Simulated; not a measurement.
# Single-point calculation, with input and output: Cr

System: Cr (slab, 3 atoms in the cell).
Method: DFT, PBE, all-electron LAPW, scalar-relativistic, spin-polarised.

It belongs to a series of runs on one base structure; here: field of 0.1 V/A along the normal, LAPW. Figures and captions count atoms from 1; the log counts them from 0 in places.

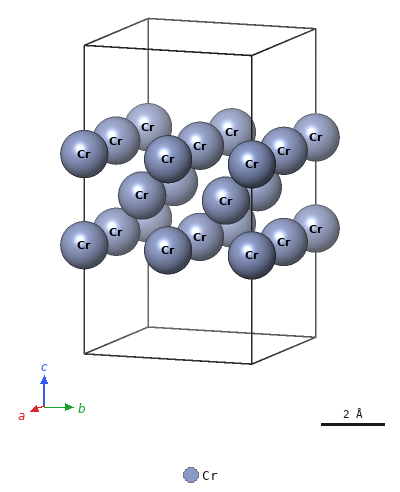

Figure 1. The input geometry (spheres-only view of the 2 × 2 repeat of the cell, with the vacuum cut short, seen slightly off an axis).

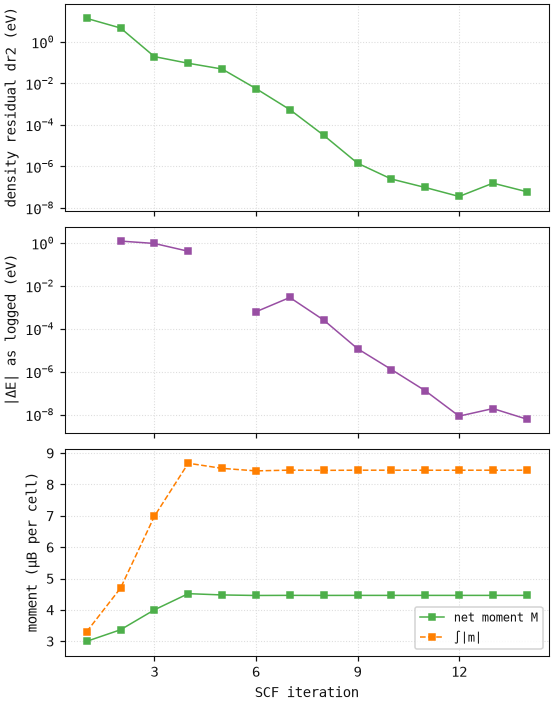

Figure 2. Convergence of the self-consistent field: density residual dr2, size of the energy change and magnetic moment against the SCF iteration. The residual comes down, with one marked jump up, by a factor of about 4, at step 13. The net moment goes from 3.0 to 4.5 μB per cell.

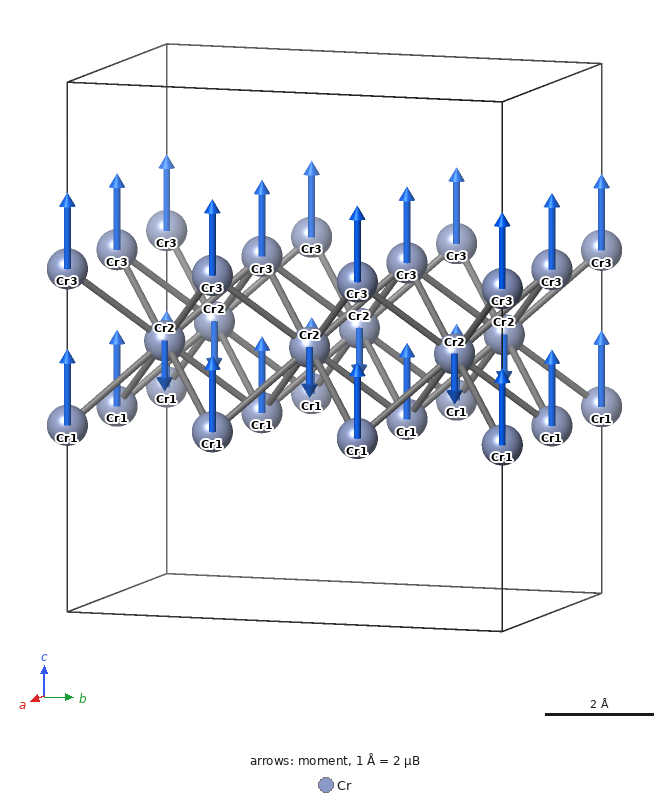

Figure 3. Magnetic moments of the sites as blue arrows (ball-and-stick view of the 2 × 3 repeat of the cell, with the vacuum cut short, seen slightly off an axis; atoms are numbered from 1 in the order of the input); small moments hardly show. The run is collinear, so the axis drawn is arbitrary. Site moments: Cr1, Cr3 (2.87 μB); Cr2 (−1.91 μB). They are counted near the atoms and needn't add up to the moment of the cell.

These pictures come from the run below.

## The input
```yaml
crystal:
  lattice:
    - [2.8486260734, 0.0, 0.0]
    - [0.0, 2.8486260734, 0.0]
    - [0.0, 0.0, 18.8486]
  atoms:
    - { symbol: Cr, position: [0.0, 0.0, 0.4221599948], spin: 2.0 }
    - { symbol: Cr, position: [0.5, 0.5, 0.499999999], spin: 2.0 }
    - { symbol: Cr, position: [0.0, 0.0, 0.5778400062], spin: 2.0 }
magnetization:
  spin_polarized: true
kpoints:
  mp_grid: { grid: [14, 14, 1] }
scf:
  occupations: { method: fermi_dirac, width: 0.1 }
hamiltonian:
  xc: pbe
  pseudopotentials: { kind: all_electron, lapw: { basis_error: 0.001 } }
output:
  forces: true
  stress: true
  eigenvalues: true
efield:
  axis: 3
  amplitude: 0.1
  dipole_correction: true
```

Command:
```bash
dft run input.yaml --threads 2 --pin off --max-ram 6144MiB --backend cpu --events-out ev --progress --plain --runs-dir out
```

## The program's output
```
LAPW: plane waves up to 8.849 Å⁻¹, error target 1.0e-3 eV per atom; small_component_spin mean_spin; Cr in spheres of 1.246 Å, 14 of its electrons in bands, Dirac shells [] (how accurate: hamiltonian.pseudopotentials.lapw.basis_error, Limitations)
Engine: dft, aarch64-unknown-linux-gnu
Pseudopotentials: kind: all_electron
Pseudopotential: Cr, LAPW, valence charge 14, lapw/all_electron/scalar/gaussian/Cr, Koelling and Harmon's equation, gaussian nucleus
Functional definition: PBE
  parameter kappa = 0.804
  parameter beta = 0.06672455060314922
  exchange = pbe_x(kappa = kappa, mu = beta*pi^2/3)
  correlation = pbe_c(beta = beta)
Crystal: 3 atoms, lattice volume = 152.950 Å³
Basis set: ecut = 298.3640156757842 eV, 1757 PW (Γ), exchange–correlation at level 2
Bands: 29, of which v1, the nominal top of the filled ones, is band 21 counted from 1 (20 counted from 0)
Symmetry: 8 space group operations
k-points: 36 of 196
Non-local potential: Cr, projectors of the file, none
Initial density: superposition of atomic densities (neutral atoms: chi_scale 0, normalization atom, screened)
Starting moments: Σ|m| = 6 μB on 3 of 3 sites
Initial wavefunctions: plane waves of lowest kinetic energy (no species holds an atomic orbital)
Functional: x = pbe(κ = 0.804, μ = 0.2195149727645171), c = pbe(β = 0.06672455060314922)
iter 1 solved again at ethr=3.18e-2 eV; its pass at ethr=1.00e-1 eV (dr2=1.33e1 eV) is discarded
SCF iter   1: F=—  HF=-85784.102141 eV  |F-HF|=—  |Δ(HF+E_count)|=         —  Δρ=3.91e-2 (↑3.32e-2 ↓3.91e-2)  dr2=1.35e1  dr2_m=1.14e0  M=2.998 μB ∫|m|=3.306 μB  β_m=0.60  ethr=3.18e-2  p=0.027 e·Å  D=3.25e-2 V/Å  ΔV_dip=-0.61 eV  dr2_dipole=3.15e-6  V_vac-E_F(+/−)=7.36/6.35 eV  ⟨swp⟩=2.0  Hψ=14737  notcnv=0
Mixer restart at iter 1: flushing history
efield: sawtooth ramp at fractional position 0.9500 (placed from the atoms, in the widest stretch of the axis that holds none; the zero of the levels goes with the place), width 0.1000; the density the first Hamiltonian is built on has a dipole p = 0.027 e·Å; the dipole correction subtracts the counter field D = 3.25e-2 V/Å, which shifts the + side's vacuum level by -0.61 eV against the − side's; the planar-averaged density in the ramp window peaks in size at 3.3e-6 e/Å³
preconditioner: auto → LDOS  [metal: Δε(μ)=0.005 eV  Ē_g=3.829 eV  σ=0.100 eV  W_gap=0.01  n_scr=12 (ndim 8)  ℏωp=12.7 eV  f_vac=0.634  D(μ)=4.94/eV (n_scr^D=34)]
spin=Collinear: LDOS preconditioning applied to the charge; magnetization (m = ρ↑ − ρ↓) channel mixes plain (no charge-response kernel on spin).
SCF iter   2: F=—  HF=-85782.876144 eV  |F-HF|=—  |Δ(HF+E_count)|=    1.23e0  Δρ=2.78e-2 (↑1.94e-2 ↓2.78e-2)  dr2=4.64e0  dr2_m=4.95e-1  M=3.367 μB ∫|m|=4.696 μB  β_m=0.50  ethr=3.18e-2  p=0.028 e·Å  D=3.32e-2 V/Å  ΔV_dip=-0.63 eV  dr2_dipole=3.54e-5  V_vac-E_F(+/−)=6.10/5.10 eV  ⟨swp⟩=2.0  Hψ=6553  notcnv=0
density mixer auto → msr1: a metal under ldos (density of states about μ 3.20 of a free-electron gas's, 12 screened modes)
iter 3 solved again at ethr=4.62e-4 eV; its pass at ethr=1.10e-2 eV (dr2=1.94e-1 eV) is discarded
SCF iter   3: F=—  HF=-85783.827622 eV  |F-HF|=—  |Δ(HF+E_count)|=   9.51e-1  Δρ=2.00e-2 (↑1.38e-2 ↓2.00e-2)  dr2=1.94e-1  dr2_m=3.57e-1  M=4.002 μB ∫|m|=6.987 μB  β_m=0.62  ethr=4.62e-4  p=0.030 e·Å  D=3.52e-2 V/Å  ΔV_dip=-0.66 eV  dr2_dipole=6.23e-5  V_vac-E_F(+/−)=4.43/3.47 eV  ⟨swp⟩=2.0  Hψ=10893  notcnv=0
SCF iter   4: F=—  HF=-85784.239151 eV  |F-HF|=—  |Δ(HF+E_count)|=   4.12e-1  Δρ=3.20e-3 (↑3.20e-3 ↓1.92e-3)  dr2=9.28e-2  dr2_m=2.01e-3  M=4.518 μB ∫|m|=8.678 μB  β_m=0.65  ethr=4.62e-4  p=0.030 e·Å  D=3.54e-2 V/Å  ΔV_dip=-0.67 eV  dr2_dipole=5.54e-7  V_vac-E_F(+/−)=4.29/3.33 eV  ⟨swp⟩=3.1  Hψ=7358  notcnv=0
SCF iter   5: F=—  HF=-85784.221525 eV  |F-HF|=—  |Δ(HF+E_count)|=         —  Δρ=4.05e-3 (↑4.05e-3 ↓3.35e-3)  dr2=4.90e-2  dr2_m=1.62e-2  M=4.477 μB ∫|m|=8.514 μB  β_m=0.60  ethr=2.21e-4  p=0.030 e·Å  D=3.61e-2 V/Å  ΔV_dip=-0.68 eV  dr2_dipole=7.76e-6  V_vac-E_F(+/−)=4.36/3.42 eV  ⟨swp⟩=2.8  Hψ=6660  notcnv=0
the basis was enlarged: its passes take 1.9 MiB over the memory plan, 2 of 2 planned eigensolver slots
SCF iter   6: F=—  HF=-85784.220904 eV  |F-HF|=—  |Δ(HF+E_count)|=   6.21e-4  Δρ=6.92e-4 (↑6.92e-4 ↓5.62e-4)  dr2=5.59e-3  dr2_m=1.30e-4  M=4.460 μB ∫|m|=8.434 μB  β_m=0.80  ethr=1.17e-4  p=0.030 e·Å  D=3.59e-2 V/Å  ΔV_dip=-0.68 eV  dr2_dipole=2.69e-6  V_vac-E_F(+/−)=4.31/3.37 eV  ⟨swp⟩=2.4  Hψ=6256  notcnv=0
SCF iter   7: F=—  HF=-85784.223779 eV  |F-HF|=—  |Δ(HF+E_count)|=   2.88e-3  Δρ=2.31e-4 (↑2.23e-4 ↓2.31e-4)  dr2=5.42e-4  dr2_m=2.45e-5  M=4.464 μB ∫|m|=8.458 μB  β_m=0.89  ethr=1.33e-5  p=0.030 e·Å  D=3.54e-2 V/Å  ΔV_dip=-0.67 eV  dr2_dipole=8.73e-7  V_vac-E_F(+/−)=4.30/3.34 eV  ⟨swp⟩=2.6  Hψ=6122  notcnv=0
SCF iter   8: F=—  HF=-85784.224034 eV  |F-HF|=—  |Δ(HF+E_count)|=   2.55e-4  Δρ=8.44e-5 (↑4.89e-5 ↓8.44e-5)  dr2=3.15e-5  dr2_m=4.67e-6  M=4.462 μB ∫|m|=8.451 μB  β_m=0.86  ethr=1.29e-6  p=0.030 e·Å  D=3.54e-2 V/Å  ΔV_dip=-0.67 eV  dr2_dipole=1.22e-8  V_vac-E_F(+/−)=4.29/3.33 eV  ⟨swp⟩=2.5  Hψ=6114  notcnv=0
SCF iter   9: F=—  HF=-85784.224046 eV  |F-HF|=—  |Δ(HF+E_count)|=   1.18e-5  Δρ=2.43e-5 (↑2.43e-5 ↓1.34e-5)  dr2=1.42e-6  dr2_m=3.24e-7  M=4.463 μB ∫|m|=8.456 μB  β_m=0.91  ethr=7.49e-8  p=0.030 e·Å  D=3.54e-2 V/Å  ΔV_dip=-0.67 eV  dr2_dipole=8.44e-8  V_vac-E_F(+/−)=4.29/3.33 eV  ⟨swp⟩=3.0  Hψ=6508  notcnv=0
SCF iter  10: F=—  HF=-85784.224047 eV  |F-HF|=—  |Δ(HF+E_count)|=   1.26e-6  Δρ=7.62e-6 (↑7.62e-6 ↓6.10e-6)  dr2=2.45e-7  dr2_m=4.78e-8  M=4.463 μB ∫|m|=8.456 μB  β_m=0.91  ethr=3.37e-9  p=0.030 e·Å  D=3.54e-2 V/Å  ΔV_dip=-0.67 eV  dr2_dipole=4.60e-8  V_vac-E_F(+/−)=4.28/3.33 eV  ⟨swp⟩=3.0  Hψ=6395  notcnv=0
SCF iter  11: F=—  HF=-85784.224047 eV  |F-HF|=—  |Δ(HF+E_count)|=   1.29e-7  Δρ=1.99e-6 (↑1.99e-6 ↓1.94e-6)  dr2=9.59e-8  dr2_m=9.70e-10  M=4.463 μB ∫|m|=8.455 μB  β_m=0.88  ethr=5.84e-10  p=0.030 e·Å  D=3.54e-2 V/Å  ΔV_dip=-0.67 eV  dr2_dipole=1.83e-8  V_vac-E_F(+/−)=4.28/3.33 eV  ⟨swp⟩=3.0  Hψ=6405  notcnv=0
SCF iter  12: F=—  HF=-85784.224047 eV  |F-HF|=—  |Δ(HF+E_count)|=   8.44e-9  Δρ=1.21e-6 (↑7.62e-7 ↓1.21e-6)  dr2=3.54e-8  dr2_m=2.60e-10  M=4.463 μB ∫|m|=8.455 μB  β_m=0.94  ethr=2.28e-10  p=0.030 e·Å  D=3.54e-2 V/Å  ΔV_dip=-0.67 eV  dr2_dipole=8.53e-9  V_vac-E_F(+/−)=4.28/3.33 eV  ⟨swp⟩=2.4  Hψ=6099  notcnv=0
SCF iter  13: F=—  HF=-85784.224047 eV  |F-HF|=—  |Δ(HF+E_count)|=   1.90e-8  Δρ=2.21e-6 (↑2.21e-6 ↓1.54e-6)  dr2=1.55e-7  dr2_m=2.74e-10  M=4.463 μB ∫|m|=8.456 μB  β_m=0.84  ethr=8.42e-11  p=0.030 e·Å  D=3.54e-2 V/Å  ΔV_dip=-0.67 eV  dr2_dipole=3.14e-8  V_vac-E_F(+/−)=4.28/3.33 eV  ⟨swp⟩=2.2  Hψ=6081  notcnv=0
SCF iter  14: F=-85784.224047 eV  HF=-85784.224047 eV  |F-HF|=9.35e-8  |Δ(HF+E_count)|=   6.10e-9  Δρ=1.37e-6 (↑1.37e-6 ↓7.44e-7)  dr2=5.99e-8  dr2_m=3.01e-10  M=4.463 μB ∫|m|=8.456 μB  ethr=8.42e-11  p=0.030 e·Å  D=3.54e-2 V/Å  ΔV_dip=-0.67 eV  dr2_dipole=1.56e-8  V_vac-E_F(+/−)=4.28/3.33 eV  ⟨swp⟩=2.0  Hψ=6068  notcnv=0
SCF 1 converged in 14 iterations: F = -85784.224047 eV  dr2 = 5.99e-8
SCF converged after 14 iterations
Magnetization: 4.4634 μB (23.2317 up, 18.7683 down)
Absolute magnetization: 8.4555 μB (∫|ρ↑−ρ↓|)
Spin contamination: 1.1929 ħ² per cell (⟨S²⟩ above its minimum at these occupations)
Per-site moments (μB) at R_I (Å): [(2.8711081309138162, 1.2459873445686707), (-1.90750387778537, 1.2459873445686707), (2.8694508334978153, 1.2459873445686707)]
Free energy (F): -85784.224047 eV
Harris-Foulkes:  -85784.224047 eV  (|F-HF|=9.35e-8)
Internal energy: -85784.119930 eV  (E = F + TS)
E sigma→0 (E₀):  -85784.171988 eV
Entropy (-TS):   -0.104117 eV (-34.706 meV/atom)
Fermi energy:    1.745505 eV
Dipole field:    D = 0.035374 V/Å  (p = 0.029900 e·Å, saw-weighted, corrected)
Work function:   not extracted (applied field tilts the vacuum); planar V_es + V_field profile in the machine report
Levels:          The Fermi level and band energies are counted from a zero that moves with the ramp; work functions are not
--- Per-component energies (eV) ---
  E_band       = -1152.686128
  E_kinetic    = 86784.739688
  E_xc         = -3985.969006
  E_efield     = -0.002472  (sawtooth field / dipole correction)
  E_electrostatic = -168582.888140  (all electrons and nuclei)
  E_smearing   = -0.104117  (= −TS)
  E_closure    = 0.000000  (closes the sum)
  E_atoms      = -85758.729689  (free atoms, spherical and without spin; not in F)
  Σ components = -85784.224047   (vs F -85784.224047, Δ=0.00e0)
  Basis errors (estimates in eV, not in F): energy 3.6e-4 per atom: plane waves 3.2e-4 (1.9e-4 summed), levels above the bands 8.6e-14, relativity 1.4e-8, radial functions 4.5e-5, core shells 7.7e-8; eigenvalues (radial functions only) 6.3e-7; not estimated: angular momenta, meshes, grids; target (lapw.basis_error) 1.0e-3; muffin-tin radii Cr 1.246 Å
--- Forces (eV/Å), atoms counted from 1 ---
  atom   1  Cr     0.00000000     0.00000000     0.00190707
  atom   2  Cr    -0.00000000    -0.00000000    -0.00155247
  atom   3  Cr    -0.00000000    -0.00000000    -0.00079944
  max |Σ_I F_I| component: 4.45e-4 eV/Å
--- Stress (GPa, compression-positive) ---
        0.288664      -0.000000       0.000000
       -0.000000       0.288664      -0.000000
        0.000000      -0.000000      -0.003675
  P = ⅓ Tr σ = 0.1912 GPa (1.912 kbar)
--- Band table (eV; the first three rows and the last of 72) ---
  k-point 0 ↑: bands = ["-70.7080", "-70.6971", "-68.5721", "-42.1892", "-42.1487", "-41.9535", "-41.9535", "-41.9306", "-41.9306", "-39.8765", "-39.8763", "-39.8763", "-4.8363", "-2.6845", "-1.8061", "-1.6719", "-0.5535", "0.6306", "0.9248", "0.9536", "0.9536", "1.0594", "1.0594", "1.4266", "1.8833", "2.2551", "3.7329", "3.7329", "4.0126"]
  k-point 1 ↑: bands = ["-70.7070", "-70.6963", "-68.5715", "-42.1904", "-42.1472", "-41.9604", "-41.9519", "-41.9404", "-41.9299", "-39.8840", "-39.8766", "-39.8744", "-4.7304", "-2.6007", "-1.7531", "-1.6209", "-0.5313", "0.6142", "0.6408", "0.9480", "0.9788", "0.9926", "1.3506", "1.4499", "1.8027", "2.3390", "3.5765", "3.8058", "4.0079"]
  k-point 2 ↑: bands = ["-70.7041", "-70.6940", "-68.5700", "-42.1938", "-42.1430", "-41.9799", "-41.9677", "-41.9476", "-41.9280", "-39.9053", "-39.8773", "-39.8688", "-4.4213", "-2.3737", "-1.6482", "-1.4359", "-0.4442", "0.3032", "0.6008", "0.8065", "0.9115", "1.1020", "1.4560", "1.6339", "1.7181", "2.5326", "3.2621", "3.9731", "4.0063"]
  k-point 35 ↓: bands = ["-70.4883", "-67.7310", "-67.7244", "-41.9854", "-41.9854", "-41.7999", "-39.2489", "-39.2489", "-39.2188", "-39.2188", "-39.1351", "-39.0670", "-1.7788", "-0.7546", "-0.5958", "-0.5958", "0.8893", "1.2921", "1.2921", "2.7882", "3.2207", "3.8945", "3.8945", "4.1786", "4.5728", "5.2709", "5.2991", "5.6131", "5.6131"]
```

## Key numbers

- outcome: converged
- electrons in bands (core shells apart): 42
- free energy: −85784.2240 eV
- Fermi energy: 1.746 eV
- net moment of the cell: 4.46 μB
- integrated absolute moment: 8.46 μB
- largest force (length of the vector): 0.002 eV/Å
- hardware: 2 threads of Arm Neoverse V2, 24 GiB of memory available, shared host
- wall time: 2 min (CPU time 3.9 min)
- peak memory: 0.74 GiB
